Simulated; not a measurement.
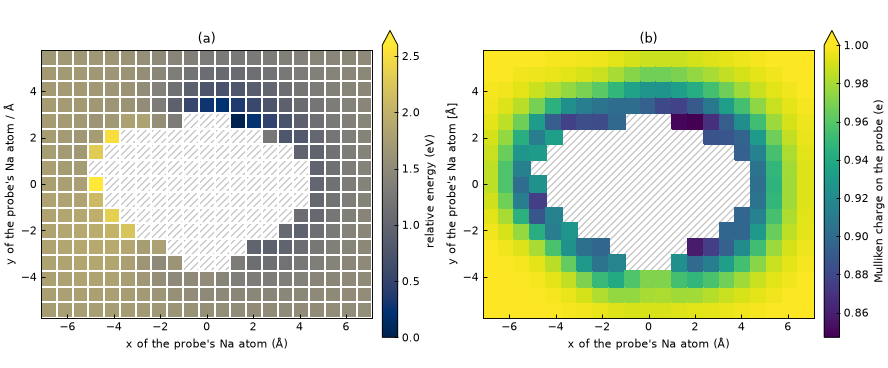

C₂H₂ClGaO (SMILES ClC1=[CH][GaH][O]1) with the probe Na+. The probe is moved over the molecule's main plane. Coordinates scanned: (1) x of the probe's Na atom; (2) y of the probe's Na atom. Nothing is relaxed (molecule and probe rigid). Grid: 21 × 17 points. At 92 points there is no value (left out of the scan, as a rule where atoms come close). Points are written as (first, second). Energies: eV, counted from the lowest grid point. Level of theory: RHF/def2-SVP.

Panel (a) is the energy and panel (b) the computed Mulliken charge on the probe on the same grid.

In the figure: one coloured cell a grid point, one colour for all values above the top of the scale, hatched blanks where no value was computed.

> How does the Mulliken charge on the probe vary over the map, and what is it at the lowest grid point?

Leaving out the highest fifth of the energies, it runs from 0.85 e at (2.04 Å, 2.72 Å) [nearest 1 Cl at 2.74 Å and 1 O at 2.77 Å] to 1.00 e at (−6.80 Å, −5.44 Å). At the lowest grid point, (1.36 Å, 2.72 Å) [nearest 1 O at 2.25 Å], it is 0.85 e.

Time and hardware: the run behind this (8 atoms in its input) took 29 min (wall time) on one thread of Arm Neoverse N1. Command: `dft run input.yaml --threads 1 --pin off --max-ram 2560MiB --backend cpu --events-out ev --progress --plain --runs-dir out`. The host was shared, so the time is rough. The program was a development build.
